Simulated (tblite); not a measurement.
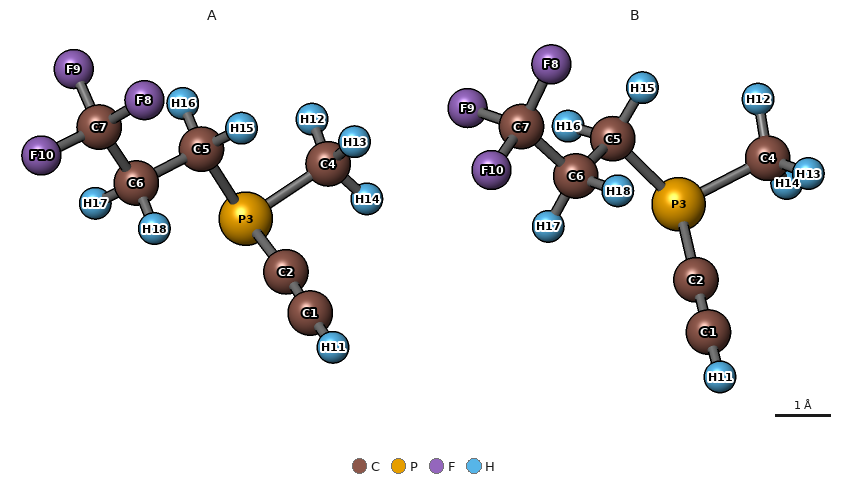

Two geometries of C$_{6}$H$_{8}$F$_{3}$P, drawn at one scale. One is the start of a relaxation, the other its converged end. The picture is a ball-and-stick view, seen at a tilt.

These are results of GFN2-xTB geometry optimisation, gas phase in tblite, not measurements. 

**Which one is relaxed?**

Structure A is the relaxed one. The energy falls by 25.7 kcal/mol in 125 geometry steps. The atom that moves furthest after the best rigid fit is H18 (1.07 Å). Largest moves by element: H 1.07 Å, F 0.92 Å, C 0.59 Å, P 0.34 Å. Some distances before and after: C7–F10 1.406 → 1.343 Å, C7–F9 1.393 → 1.343 Å, C4–H14 1.124 → 1.089 Å, C2–P3 1.797 → 1.771 Å. Bond angles that change, for instance: C4–P3–C5 111.1° → 97.2°, C2–P3–C5 110.1° → 96.3°, C2–P3–C4 108.7° → 97.5°. Groups turn about P3–C5 by about 50°.

Time and hardware: the GFN2-xTB geometry optimisation behind this (18 atoms in its input) needed 0.81 s of wall time on one thread of Arm Neoverse V2, with a peak memory of 0.18 GiB. The host was shared with other jobs, which can slow a run.
